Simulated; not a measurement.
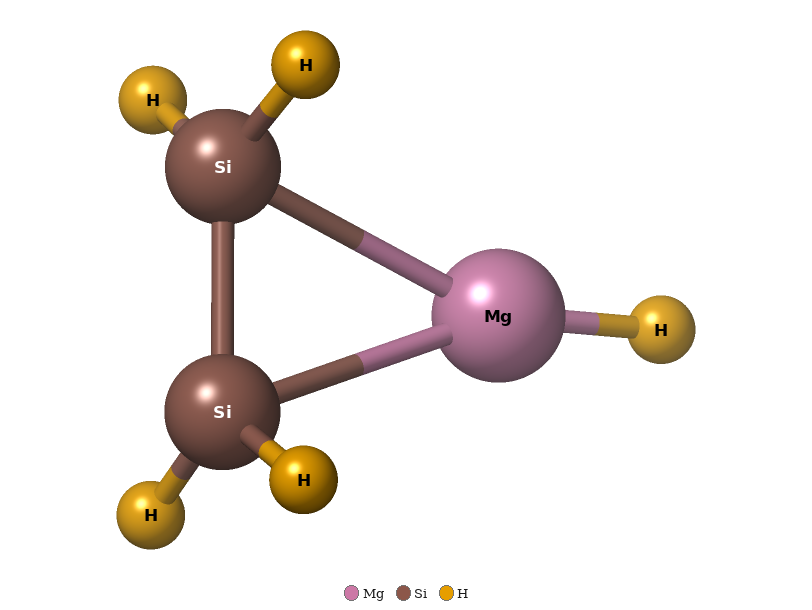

State: charge +1, singlet. The geometry was computed by an optimisation with PBE0-D4/def2-TZVP. No frequency run is at hand to confirm it as a minimum.

Describe the molecule.

It has 8 atoms: 5 hydrogen, 1 magnesium and 2 silicon (H5MgSi2(+)).

Cost: a run of the PBE0-D4/def2-TZVP calculation behind this (8 atoms in its input) took 25 s on 2 threads of Intel Xeon Platinum 8259CL. The host was shared with other jobs. The program was a development build.
